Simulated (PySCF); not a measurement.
Core-level calculation, with input and output: Be2H4

Be2H4, computed with delta-SCF UKS SCAN, pcX-2 on the ionised atom, pcseg-1 elsewhere, spin-free X2C (PySCF 2.14.0).

Figures and captions count atoms from 1; the log counts them from 0 in places.

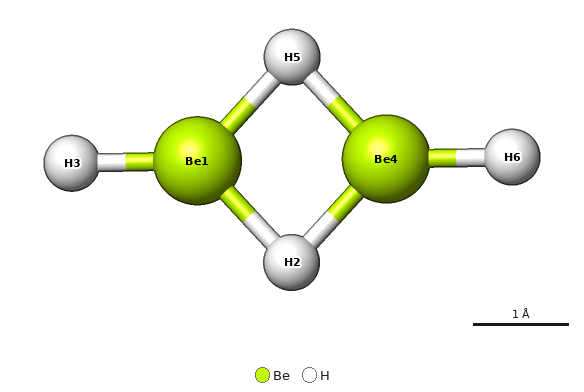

Fig. 1: The structure as given in the input (ball-and-stick view, seen on its broad side; atoms are numbered from 1 in the order of the input). Sticks mark near contacts.

### Input
```
{"job": {"kind": "xps", "holes": 4}, "charge": 0, "multiplicity": 1, "parts": [{"atoms": "0-2", "charge": 0, "multiplicity": 1}, {"atoms": "3-5", "charge": 0, "multiplicity": 1}]}
Be     0.031331     0.567918     0.311654
H     -0.859814    -0.235312    -0.553650
H      1.086762     0.241072     1.058117
Be    -1.561778     1.039220    -0.808552
H     -0.668537     1.843625     0.055691
H     -2.629808     1.358610    -1.540231
```

The first line tells a small driver script what to run in PySCF; the rest is the geometry in Å.

Run on 1 CPU thread, shared host.

Launch command:
```bash
OMP_NUM_THREADS=1 python <driver script> task.json out
```

### Output
```
ground state, core basis on atom 3 (Be), 56 functions
  cycle   1  E = -31.82415877  |g| = 1.50e-01
  cycle   2  E = -31.83315578  |g| = 4.86e-02
  cycle   3  E = -31.83437164  |g| = 7.11e-03
  cycle   4  E = -31.83439588  |g| = 1.33e-03
  cycle   5  E = -31.83439613  |g| = 2.29e-04
  E(ground) = -31.83509971 Eh
hole in Be 1s of atom 3
  cycle   1  E = -27.12045112  |g| = 8.36e-01
  cycle   2  E = -25.40841477  |g| = 1.28e+00
  cycle   3  E = -27.25707616  |g| = 3.54e-01
  cycle   4  E = -27.38603677  |g| = 5.98e-02
  cycle   5  E = -27.38900257  |g| = 1.71e-02
  cycle   6  E = -27.38926114  |g| = 4.83e-03
  cycle   7  E = -27.38928614  |g| = 1.40e-03
  cycle   8  E = -27.38928921  |g| = 5.06e-04
  cycle   9  E = -27.38928983  |g| = 1.64e-04
  E(ion) = -27.39014630 Eh   <S^2> = 0.7640   hole on atom = 1.000   binding energy = 120.953 eV

== part 2 alone, relaxed ==
ground state, core basis on atom 0 (Be), 37 functions
  cycle   1  E = -15.88595381  |g| = 1.31e-01
  cycle   2  E = -15.89221022  |g| = 3.93e-02
  cycle   3  E = -15.89295422  |g| = 4.45e-03
  cycle   4  E = -15.89296130  |g| = 7.90e-04
  cycle   5  E = -15.89296138  |g| = 3.26e-05
  E(ground) = -15.89302438 Eh
hole in Be 1s of atom 0
  cycle   1  E = -11.18226511  |g| = 8.14e-01
  cycle   2  E = -11.36314018  |g| = 2.74e-01
  cycle   3  E = -11.41263073  |g| = 6.75e-02
  cycle   4  E = -11.41623227  |g| = 5.60e-03
  cycle   5  E = -11.41626026  |g| = 8.92e-04
  cycle   6  E = -11.41626162  |g| = 3.60e-04
  E(ion) = -11.41678586 Eh   <S^2> = 0.7584   hole on atom = 1.000   binding energy = 121.805 eV
```

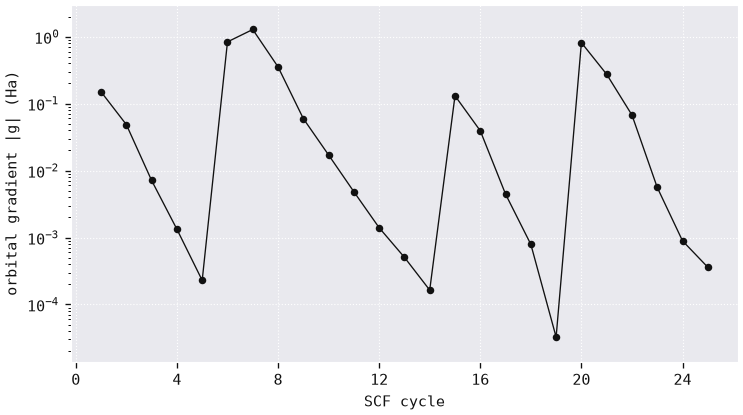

Fig. 2: Convergence of the self-consistent field: orbital gradient |g| against the SCF cycle. All cycles printed in the log are drawn one after another.

### Results in brief

- outcome: converged
- wall time: 3.2 s
- peak memory: 0.49 GiB

Hardware: one thread of Arm Neoverse N1. The machine was shared with other jobs.
